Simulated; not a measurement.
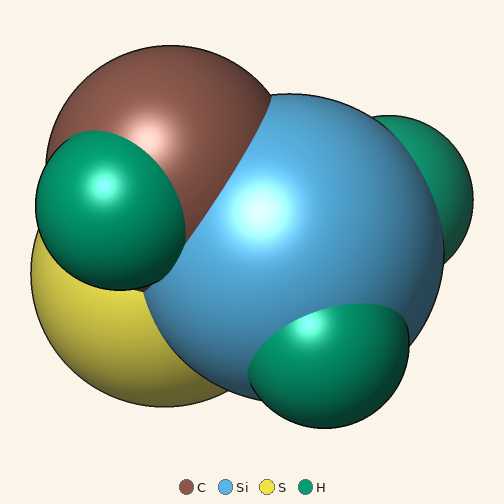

The species has charge −1 and is a spin singlet. The geometry was computed by an optimisation with PBE0-D4/def2-TZVPD. No frequency run is at hand to confirm it as a minimum.

Draw it as a skeletal formula.

SMILES: [CH-]1[SiH2]S1

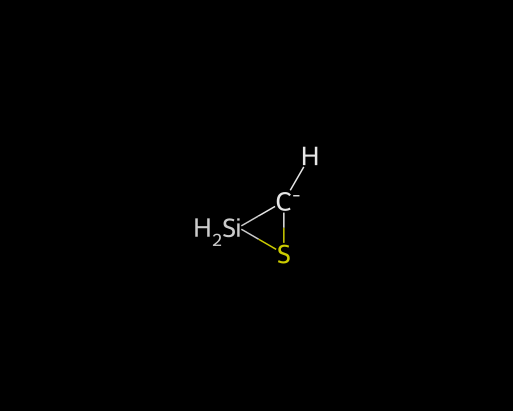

Time and hardware: the PBE0-D4/def2-TZVPD relaxation behind this (6 atoms in its input) took 30 s on 2 threads of Arm Neoverse V1. The host was shared, so the time is rough. The program was a development build.
